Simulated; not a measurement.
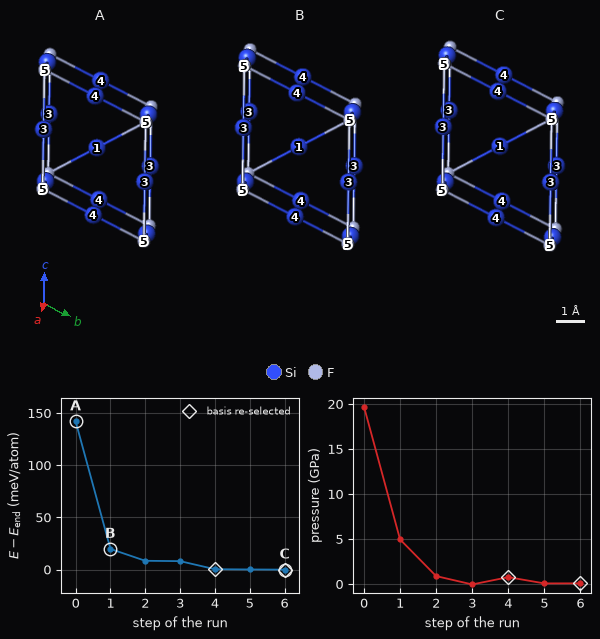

Frames of a relaxation of crystalline Si$_{4}$F (a generated structure, set up in Im-3m) (coarse preliminary run), marked on the history of the run. Style: ball-and-stick. Shown: the cell of the calculation, from a free direction.

The calculation used an electronic-structure code, DFT PBE, scalar-relativistic, plane waves, PAW. Set-up: plane-wave cutoff 420 eV; k-point mesh 6 × 6 × 6; occupations gaussian; smearing width 0.1 eV; no spin polarisation; cell and atoms relaxed; force threshold 0.04 eV/Å; at most 70 steps.

Q: Describe the path.

A: No atom moves by more than 0.005 Å relative to the cell. The volume changes by +19.3 %, with a = b = c 4.484 → 4.756 Å (+6.1 %). Some distances before and after: F–Si 2.242 → 2.378 Å. The space group stays Im-3m (No. 229). Over 4 accepted moves (6 points after the start) the energy falls by 142 meV per atom. All forces vanish by symmetry, so only the cell relaxes. The pressure goes from 19.72 to 0.09 GPa. The SCF was repeated twice at an unchanged geometry on a basis and grid sized afresh for the cell, which shifted the energy by 7.7 meV per atom at most. Energy changes below include the shifts from bases selected anew. From step 0 to 1: volume +12.2 %, energy −122 meV per atom. From step 1 to 6: volume +6.3 %, energy −19.8 meV per atom.

```tsv
step	E − E(0), meV/atom	pressure, GPa	volume, Å³/atom	note
0	0.00	19.72	13.882	
1	-122.26	4.97	15.576	
2	-133.63	0.90	16.243	
3	-133.95	-0.03	16.414	
4	-141.69	0.78	16.414	same geometry, new basis
5	-141.93	0.08	16.560	
6	-142.09	0.09	16.560	same geometry, new basis
```

Cost: the PBE cell relaxation behind this (5 atoms in its input) took 5 s (wall time) on one thread of Intel Xeon 6975P-C (Granite Rapids), with a peak memory of 0.4 GiB. Launch command: `dft run input.yaml --threads 1 --pin off --max-ram 2560MiB --backend cpu --events-out ev --progress --plain --runs-dir out`. The host was shared, so the time is rough. The program was a development build.
